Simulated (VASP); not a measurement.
# A VASP study of GdNi (PBEsol + U): structure first, properties next, part 11 of 14

Wanted: the relaxed cell of GdNi and its properties. The start is a cell from a database of measured crystal structures.

VASP 6.6.1, plane waves and PAW; the level of theory is named at each step.

Still holding for the runs below: The magnetic order is the lowest of the few collinear ones that converged above; longer or canted patterns were not tried. A U on the itinerant d states of such a compound is hard to justify; it moves the bands at the Fermi level and favours large moments.

So far, largest spin moment in the PAW sphere (μB): step 2 (magnetic order: ferromagnetic) 7.01; step 3 (magnetic order: antiferromagnetic within the cell) 6.95; step 4 (magnetic order: antiferromagnetic, q = (0, 0, 1/2)) 6.96; step 6 (magnetic order: antiferromagnetic, q = (1/2, 1/2, 0)) 6.97; step 8 (full relaxation (PBEsol + U)) 7.01. The relaxed cell has a, b, c = 3.715, 10.228, 4.097 Å (conventional setting).

### Step 12. Total and projected DOS (PBEsol + U)

Level of this step: PBEsol, DFT+U (Gd f 7 eV, Ni d 3 eV), spin-polarised from a ferromagnetic start; plane waves and PAW (Gd, Ni) (VASP).

A density of states needs more k-points than a total energy; ISMEAR = -5 takes tetrahedra, and LORBIT projects the states on the PAW spheres. The mesh is finer than in the run before.

INCAR

```
SYSTEM = GdNi
PREC = Accurate
ENCUT = 450
EDIFF = 1E-06
NELM = 150
ISMEAR = -5
SIGMA = 0.2
LREAL = .FALSE.
ALGO = Normal
GGA = PS
NBANDS = 53
ISPIN = 2
MAGMOM = 7.015 7.015 -0.051 -0.051
LDAU = .TRUE.
LDAUTYPE = 2
LDAUL = 3 2
LDAUU = 7 3
LDAUJ = 0 0
LDAUPRINT = 1
LASPH = .TRUE.
LMAXMIX = 6
AMIX = 0.2
BMIX = 1E-04
AMIX_MAG = 0.8
BMIX_MAG = 1E-04
LORBIT = 11
LWAVE = .FALSE.
LCHARG = .FALSE.
KPAR = 8
NEDOS = 2001
```

POSCAR

```
GdNi
1.0
    1.8576797553     -5.1141178439      0.0000000000
    1.8576797553      5.1141178439      0.0000000000
    0.0000000000      0.0000000000      4.0971833396
Gd Ni
2 2
Direct
    0.8615442117      0.1384557883      0.2500000000
    0.1384557883      0.8615442117      0.7500000000
    0.5719458817      0.4280541183      0.2500000000
    0.4280541183      0.5719458817      0.7500000000
```

KPOINTS

```
Automatic mesh
0
Gamma
8 8 7
0 0 0
```

PAW data sets: Gd and Ni (PBE family, release 64).

On the command line:

```
mpirun -np 8 vasp_std
```

Log:

```text
[... set-up lines as in an earlier step ...]
 entering main loop
       N       E                     dE             d eps       ncg     rms          rms(c)
DAV:   1     0.421115948162E+03    0.42112E+03   -0.16176E+04 28462   0.465E+03
DAV:   2     0.796489046124E+02   -0.34147E+03   -0.27841E+03 25110   0.490E+02
DAV:   3    -0.466059980697E+01   -0.84310E+02   -0.79328E+02 22007   0.174E+02
DAV:   4    -0.190608433248E+02   -0.14400E+02   -0.14109E+02 32232   0.705E+01
DAV:   5    -0.217699005983E+02   -0.27091E+01   -0.26920E+01 35056   0.254E+01    0.672E+01
DAV:   6    -0.326335581206E+02   -0.10864E+02   -0.10720E+01 29812   0.135E+02    0.502E+01
DAV:   7    -0.334560873237E+02   -0.82253E+00   -0.47151E+00 33792   0.332E+01    0.535E+01
DAV:   8    -0.333353877654E+02    0.12070E+00   -0.13475E+00 33889   0.697E+00    0.476E+01
DAV:   9    -0.337488285022E+02   -0.41344E+00   -0.62049E-01 30216   0.898E+00    0.430E+01
DAV:  10    -0.333217168236E+02    0.42711E+00   -0.24975E+00 28816   0.147E+01    0.225E+01
DAV:  11    -0.333207980192E+02    0.91880E-03   -0.65942E-01 30784   0.743E+00    0.944E+00
DAV:  12    -0.332640413290E+02    0.56757E-01   -0.11937E-01 33984   0.281E+00    0.491E+00
DAV:  13    -0.332610368582E+02    0.30045E-02   -0.35478E-02 33408   0.137E+00    0.529E+00
DAV:  14    -0.332610681225E+02   -0.31264E-04   -0.98428E-03 34032   0.509E-01    0.417E+00
DAV:  15    -0.332607766414E+02    0.29148E-03   -0.91371E-04 33528   0.240E-01    0.293E+00
DAV:  16    -0.332605814241E+02    0.19522E-03   -0.39169E-04 34579   0.176E-01    0.156E+00
DAV:  17    -0.332606902138E+02   -0.10879E-03   -0.18423E-04 34224   0.585E-02    0.696E-01
DAV:  18    -0.332607417498E+02   -0.51536E-04   -0.18389E-04 32152   0.104E-01    0.279E-01
DAV:  19    -0.332607395537E+02    0.21961E-05   -0.35582E-05 31056   0.297E-02    0.182E-01
DAV:  20    -0.332607229252E+02    0.16628E-04   -0.61966E-06 22867   0.203E-02    0.873E-02
DAV:  21    -0.332607079902E+02    0.14935E-04   -0.24792E-06 14260   0.172E-02    0.193E-02
DAV:  22    -0.332607095294E+02   -0.15392E-05   -0.10709E-06 17504   0.102E-02    0.119E-02
DAV:  23    -0.332607118648E+02   -0.23353E-05   -0.39366E-07 10959   0.658E-03    0.442E-03
DAV:  24    -0.332607134147E+02   -0.15499E-05   -0.19300E-07 10815   0.578E-03    0.329E-03
DAV:  25    -0.332607147541E+02   -0.13395E-05   -0.15144E-07 10684   0.388E-03    0.258E-03
DAV:  26    -0.332607147328E+02    0.21373E-07   -0.85998E-08 10554   0.394E-03
   1 F= -.33260715E+02 E0= -.33260715E+02  d E =0.000000E+00  mag=    14.7493
 -----------------------------------------------------------------------------
|                                                                             |
|           W    W    AA    RRRRR   N    N  II  N    N   GGGG   !!!           |
|           W    W   A  A   R    R  NN   N  II  NN   N  G    G  !!!           |
|           W    W  A    A  R    R  N N  N  II  N N  N  G       !!!           |
|           W WW W  AAAAAA  RRRRR   N  N N  II  N  N N  G  GGG   !            |
|           WW  WW  A    A  R   R   N   NN  II  N   NN  G    G                |
|           W    W  A    A  R    R  N    N  II  N    N   GGGG   !!!           |
|                                                                             |
|     Tetrahedron method does not include variations of the Fermi             |
|     occupations, so forces and stress will be inaccurate. We suggest        |
|     using a different smearing scheme ISMEAR = 1 or 2 for metals in         |
|     relaxations.                                                            |
|                                                                             |
 -----------------------------------------------------------------------------
```

Run time: 2.3 min. Hardware: 8 MPI ranks of Intel Xeon 6975P-C (Granite Rapids), shared host; peak memory 4.7 GiB; 14 min of CPU time.

OUTCAR, selected parts (step 12):

```text
   k-points           NKPTS =     84   k-points in BZ     NKDIM =     84   number of bands    NBANDS=     53

   NELECT =      56.0000    total number of electrons

atom =   1  type =  1  l = 3

 onsite density matrix

spin component  1

  0.9905  0.0000  0.0002 -0.0000  0.0000 -0.0000 -0.0000
  0.0000  0.9906 -0.0000  0.0000 -0.0000  0.0000  0.0000
  0.0002 -0.0000  0.9903  0.0000 -0.0000  0.0000 -0.0000
 -0.0000  0.0000  0.0000  0.9908  0.0000 -0.0003  0.0000
  0.0000 -0.0000 -0.0000  0.0000  0.9902 -0.0000 -0.0001
 -0.0000  0.0000  0.0000 -0.0003 -0.0000  0.9906  0.0000
 -0.0000  0.0000 -0.0000  0.0000 -0.0001  0.0000  0.9904

spin component  2

  0.0026 -0.0000  0.0006  0.0000  0.0000  0.0000 -0.0000
 -0.0000  0.0030 -0.0000  0.0000  0.0000 -0.0000  0.0000
  0.0006 -0.0000  0.0022 -0.0000 -0.0000 -0.0000  0.0000
  0.0000  0.0000 -0.0000  0.0025 -0.0000 -0.0006 -0.0000
  0.0000  0.0000 -0.0000 -0.0000  0.0032  0.0000  0.0006
  0.0000 -0.0000 -0.0000 -0.0006  0.0000  0.0034 -0.0000
 -0.0000  0.0000  0.0000 -0.0000  0.0006 -0.0000  0.0029

 occupancies and eigenvectors

  o =  0.0018  v =  0.0000  0.0000  0.0000  0.0000  0.0000  0.0000  0.0000  0.6128  0.0000 -0.7902 -0.0000 -0.0000 -0.0000  0.0000      0.0000  0.0000  0.0000  0.0000  0.0000  0.0000  0.0000  0.0000  0.0000  0.0000  0.0000  0.0000  0.0000  0.0000
  o =  0.0022  v =  0.0000  0.0000  0.0000  0.0000  0.0000  0.0000  0.0000  0.0000 -0.0000  0.0000 -0.8981  0.0000 -0.4398 -0.0000      0.0000  0.0000  0.0000  0.0000  0.0000  0.0000  0.0000  0.0000  0.0000  0.0000  0.0000  0.0000  0.0000  0.0000
  o =  0.0024  v =  0.0000  0.0000  0.0000  0.0000  0.0000  0.0000  0.0000  0.0000  0.0000 -0.0000  0.0000  0.6080  0.0000 -0.7939      0.0000  0.0000  0.0000  0.0000  0.0000  0.0000  0.0000  0.0000  0.0000  0.0000  0.0000  0.0000  0.0000  0.0000
  o =  0.0030  v =  0.0000  0.0000  0.0000  0.0000  0.0000  0.0000  0.0000  0.0000 -1.0000  0.0000  0.0000  0.0000  0.0000  0.0000      0.0000  0.0000  0.0000  0.0000  0.0000  0.0000  0.0000  0.0000  0.0000  0.0000  0.0000  0.0000  0.0000  0.0000
  o =  0.0031  v =  0.0000  0.0000  0.0000  0.0000  0.0000  0.0000  0.0000 -0.7902  0.0000 -0.6128 -0.0000 -0.0000 -0.0000  0.0000      0.0000  0.0000  0.0000  0.0000  0.0000  0.0000  0.0000  0.0000  0.0000  0.0000  0.0000  0.0000  0.0000  0.0000
  o =  0.0037  v =  0.0000  0.0000  0.0000  0.0000  0.0000  0.0000  0.0000  0.0000 -0.0000 -0.0000  0.4398 -0.0000 -0.8981 -0.0000      0.0000  0.0000  0.0000  0.0000  0.0000  0.0000  0.0000  0.0000  0.0000  0.0000  0.0000  0.0000  0.0000  0.0000
  o =  0.0037  v =  0.0000  0.0000  0.0000  0.0000  0.0000  0.0000  0.0000  0.0000 -0.0000  0.0000 -0.0000 -0.7939  0.0000 -0.6080      0.0000  0.0000  0.0000  0.0000  0.0000  0.0000  0.0000  0.0000  0.0000  0.0000  0.0000  0.0000  0.0000  0.0000
  o =  0.9902  v = -0.6028  0.0000  0.7979 -0.0000  0.0000 -0.0000 -0.0000  0.0000  0.0000  0.0000  0.0000  0.0000  0.0000  0.0000      0.0000  0.0000  0.0000  0.0000  0.0000  0.0000  0.0000  0.0000  0.0000  0.0000  0.0000  0.0000  0.0000  0.0000
  o =  0.9902  v =  0.0000  0.0000  0.0000  0.0000 -0.9104 -0.0000 -0.4136  0.0000  0.0000  0.0000  0.0000  0.0000  0.0000  0.0000      0.0000  0.0000  0.0000  0.0000  0.0000  0.0000  0.0000  0.0000  0.0000  0.0000  0.0000  0.0000  0.0000  0.0000
  o =  0.9904  v =  0.0000 -0.0000  0.0000  0.0000 -0.4136  0.0000  0.9104  0.0000  0.0000  0.0000  0.0000  0.0000  0.0000  0.0000      0.0000  0.0000  0.0000  0.0000  0.0000  0.0000  0.0000  0.0000  0.0000  0.0000  0.0000  0.0000  0.0000  0.0000
  o =  0.9904  v =  0.0000  0.0000 -0.0000 -0.5912 -0.0000 -0.8065  0.0000  0.0000  0.0000  0.0000  0.0000  0.0000  0.0000  0.0000      0.0000  0.0000  0.0000  0.0000  0.0000  0.0000  0.0000  0.0000  0.0000  0.0000  0.0000  0.0000  0.0000  0.0000
[...]
atom =   4  type =  2  l = 2

 onsite density matrix

spin component  1

spin component  2

  0.8772  0.0000  0.0000 -0.0000 -0.0000
  0.0000  0.8446  0.0000  0.0000  0.0000
  0.0000  0.0000  0.8671  0.0000  0.0179
 -0.0000  0.0000  0.0000  0.8935  0.0000
 -0.0000  0.0000  0.0179  0.0000  0.8637

 occupancies and eigenvectors

  o =  0.8055  v =  0.0000  1.0000  0.0000  0.0000 -0.0000  0.0000  0.0000  0.0000  0.0000  0.0000      0.0000  0.0000  0.0000  0.0000  0.0000  0.0000  0.0000  0.0000  0.0000  0.0000
  o =  0.8176  v =  0.0000  0.0000 -0.6077  0.0000  0.7942  0.0000  0.0000  0.0000  0.0000  0.0000      0.0000  0.0000  0.0000  0.0000  0.0000  0.0000  0.0000  0.0000  0.0000  0.0000
  o =  0.8446  v =  0.0000  0.0000  0.0000  0.0000  0.0000  0.0000  1.0000  0.0000  0.0000 -0.0000      0.0000  0.0000  0.0000  0.0000  0.0000  0.0000  0.0000  0.0000  0.0000  0.0000
  o =  0.8474  v =  0.0000  0.0000  0.0000  0.0000  0.0000  0.0000 -0.0000  0.6729 -0.0000 -0.7397      0.0000  0.0000  0.0000  0.0000  0.0000  0.0000  0.0000  0.0000  0.0000  0.0000
  o =  0.8654  v =  0.0000  0.0000  0.7942 -0.0000  0.6077  0.0000  0.0000  0.0000  0.0000  0.0000      0.0000  0.0000  0.0000  0.0000  0.0000  0.0000  0.0000  0.0000  0.0000  0.0000
  o =  0.8665  v =  1.0000  0.0000  0.0000  0.0000  0.0000  0.0000  0.0000  0.0000  0.0000  0.0000      0.0000  0.0000  0.0000  0.0000  0.0000  0.0000  0.0000  0.0000  0.0000  0.0000
  o =  0.8753  v =  0.0000  0.0000 -0.0000 -1.0000 -0.0000  0.0000  0.0000  0.0000  0.0000  0.0000      0.0000  0.0000  0.0000  0.0000  0.0000  0.0000  0.0000  0.0000  0.0000  0.0000
  o =  0.8772  v =  0.0000  0.0000  0.0000  0.0000  0.0000  1.0000  0.0000  0.0000  0.0000  0.0000      0.0000  0.0000  0.0000  0.0000  0.0000  0.0000  0.0000  0.0000  0.0000  0.0000
  o =  0.8833  v =  0.0000  0.0000  0.0000  0.0000  0.0000  0.0000 -0.0000 -0.7397  0.0000 -0.6729      0.0000  0.0000  0.0000  0.0000  0.0000  0.0000  0.0000  0.0000  0.0000  0.0000
  o =  0.8935  v =  0.0000  0.0000  0.0000  0.0000  0.0000  0.0000  0.0000 -0.0000 -1.0000 -0.0000      0.0000  0.0000  0.0000  0.0000  0.0000  0.0000  0.0000  0.0000  0.0000  0.0000

 E-fermi :   5.1397

 spin component 1
 k-point     1 :       0.0000    0.0000    0.0000
  band No.  band energies     occupation
    ...
     30       3.2711      1.00000
     31       3.4494      1.00000
     32       3.5069      1.00000
     33       3.6535      1.00000
     34       3.9229      1.00000
     35       5.8648      0.00000
     36       6.0108      0.00000
     37       6.1232      0.00000
     38       6.8840      0.00000
     39       7.2022      0.00000
    ...

 k-point     2 :       0.1250    0.0000    0.0000
  band No.  band energies     occupation
    ...
     30       3.2732      1.00000
     31       3.4087      1.00000
     32       3.5020      1.00000
     33       3.6975      1.00000
     34       3.8805      1.00000
     35       5.3248      0.21115
     36       5.6405      0.00000
     37       6.1302      0.00000
     38       6.8670      0.00000
     39       7.5046      0.00000
    ...

  Total       -0.1491859     -0.0330706      0.1845063      0.0000000     -0.0000000      0.0000000
  in kB       -3.0703046     -0.6806063      3.7972120      0.0000000     -0.0000000      0.0000000
  external PRESSURE =       0.0154337 kB  Pullay stress =       0.0000000 kB

 POSITION                                       TOTAL-FORCE (eV/Angst)
 -----------------------------------------------------------------------------------
      1.85768     -3.69796      1.02430         0.000000      0.022649      0.000000
      1.85768      3.69796      3.07289         0.000000     -0.022649      0.000000
      1.85768     -0.73588      1.02430         0.000000      0.003029      0.000000
      1.85768      0.73588      3.07289         0.000000     -0.003029     -0.000000
 -----------------------------------------------------------------------------------
    total drift:                                0.000000      0.000000     -0.000000

  FREE ENERGIE OF THE ION-ELECTRON SYSTEM (eV)
  ---------------------------------------------------
  free  energy   TOTEN  =       -33.2607147328 eV

  energy  without entropy=      -33.2607147328  energy(sigma->0) =      -33.26071473

 magnetization (x)
# of ion       s       p       d       f       tot
--------------------------------------------------
    1        0.006  -0.057   0.149   6.909   7.006
    2        0.006  -0.057   0.149   6.909   7.006
    3       -0.007   0.043  -0.116   0.000  -0.080
    4       -0.007   0.043  -0.116   0.000  -0.080
--------------------------------------------------
tot         -0.002  -0.027   0.065  13.817  13.853

[... 7 parts as in an earlier step ...]

[... 14 further parts left out ...]
```

With tetrahedra the forces and stress of a metal are not exact derivatives of the energy.

Numbers from this step:

```
SCF cycles                                        : 26
irreducible k-points                              : 84
free energy (TOTEN)                               : -33.26 eV
Fermi energy                                      : 5.140 eV
pressure                                          : 0.001543 GPa
moment of the cell, from the last line of the log : 14.75 μB
DOS at the Fermi level                            : 2.891 states/eV/cell
```

The density of states has structure finer than the step of the table below, so its rows give means over 2 eV, whole bins alone (the curve runs from -12.0 to 3.14 eV). Peaks (eV: height): total up -8.0: 143; total down -2.9: 8.00, -2.5: 6.74, -1.9: 8.65, -1.7: 10.0; Ni d up -2.3: 4.92, -1.8: 6.04, -1.7: 7.20, -1.4: 6.22; Ni d down -2.9: 6.00, -2.5: 5.43, -1.9: 7.61, -1.7: 8.72; Ni s down -3.7: 0.474, -3.2: 0.239, -1.7: 0.154, -1.2: 0.292.

States under -12.0 eV and over 3.1 eV are left out. Table of density of states by energy, zero at the Fermi level; means over each step; values in states/eV/cell:

```csv
energy (eV),total up,total down,Ni d up,Ni d down,Ni s down,Gd f up,Gd f down
-10,0,0,0,0,0,0,0
-8,7.01,0,0.00633,0,0,6.88,0
-6,0.107,0.0463,0.00121,4.9e-4,0.0144,2.0e-4,0
-4,1.11,0.980,0.341,0.382,0.163,0.00313,0.00158
-2,4.80,4.93,3.66,3.86,0.0892,0.0159,0.0147
0,1.68,1.14,0.408,0.203,0.0400,0.00604,0.0138
2,1.34,1.84,0.248,0.230,0.00905,0.00670,0.101
```

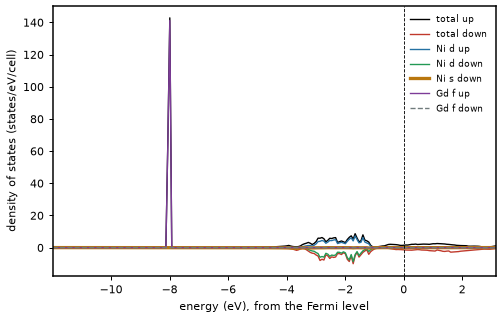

Density of states against energy. Down spins are drawn negative.

The finer mesh and the other smearing move the Fermi level by +0.00 eV from the 6×6×5 run, a small shift, which tests the Fermi level alone.

(Part 11 of 14 ends here.)

[Lines on the potential files, build, host, timing and source positions are cut from VASP's logs without a mark.]

[Logs are printed without paths, hosts, clocks, repeated set-up lines and the standing remarks that a program may print on its own settings, such as how far it seeks lower states.]

[Hosts, paths, dates, database ids (printed as entryN), source tags and the programs' standing remarks are cut or masked in the printed files.]

[A measured line is paired with the nearest computed mode of its activity, which favours agreement.]

[In band tables of VASP the shares of atoms and orbitals are scaled to a sum of 1 inside the atoms' spheres.]
